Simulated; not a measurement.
# The crystal structure of ZrPbO₃

ZrPbO₃, trigonal, space group R3c (No. 161), with a = 5.843 Å and c = 14.429 Å. The picture shows the structure after relaxing cell and atoms with PBEsol.

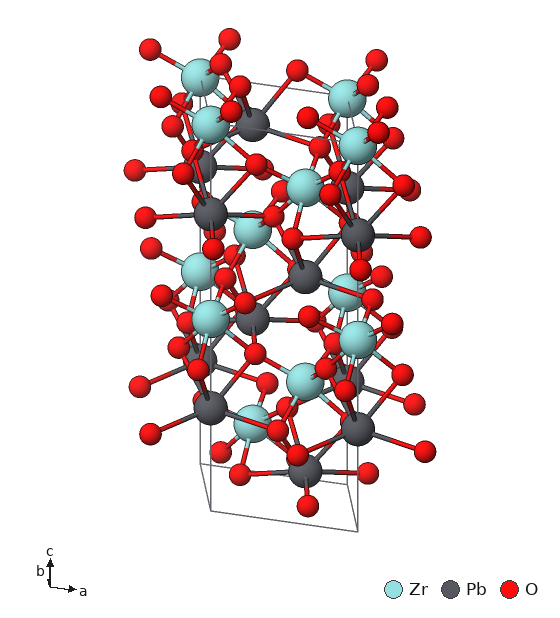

The frame is the conventional cell. Atoms beyond the cell are drawn where they complete the neighbours of those inside.

**How many O atoms surround each Zr, and how are they arranged?** Six O, at the corners of a distorted octahedron, three at 2.04 Å and three at 2.17 Å.

**How many O atoms surround each Pb, and how far away?** Six O, three at 2.51 Å and three at 2.68 Å.

**And seen from O: to which atoms is it bound?** To two Pb and two Zr.

The structure was constructed for the calculation and doesn't come from an experiment.

Cost of the run (cell relaxation, PBEsol, ZrPbO3, 10 atoms, k-mesh 6×6×6, cutoff 420 eV): 21 s of wall time on 8 threads of Arm Neoverse V2, shared host.
